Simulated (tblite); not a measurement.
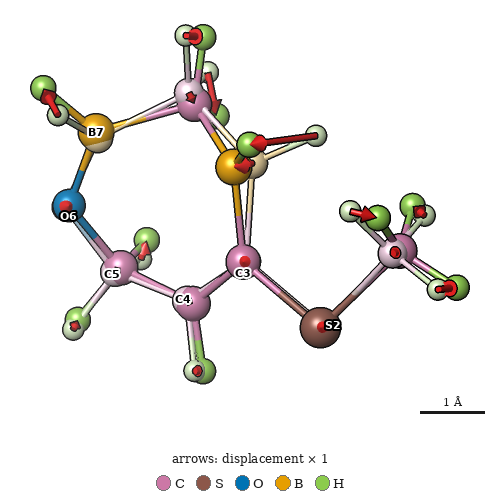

A relaxation of C$_{5}$H$_{10}$B$_{2}$OS. The starting structure is drawn faded, the final one solid; red arrows show the displacements, at their true length. The two geometries are superimposed by the best rigid fit.

The picture is a ball-and-stick view, seen at a tilt.

All numbers below come from GFN2-xTB geometry optimisation, gas phase (tblite). 

Describe the change and its energy.

The atom that moves furthest after the best rigid fit is an H atom (1.46 Å). Largest moves by element: H 1.46 Å, B 0.48 Å, O 0.29 Å, C 0.23 Å, S 0.16 Å. Among the contacts that change: B–O 1.419 → 1.323 Å, C–O 1.330 → 1.415 Å, B–C 1.606 → 1.555 Å, C–C 1.452 → 1.499 Å. Bond angles that change, for instance: C–B–H 109.5° → 122.5°, O–B–C 130.7° → 122.1°, C–B–C 126.7° → 118.4°. Among other motions, torsion angles change about B–C by about 55°, B–O by about 40°, B–C by about 35°. Over 149 geometry steps the energy falls by 29.2 kcal/mol.

Timing: the GFN2-xTB geometry optimisation behind this (19 atoms in its input) took 2 s (wall time) on one thread of Arm Neoverse N1, with a peak memory of 0.18 GiB. The host was shared, so the time is rough.
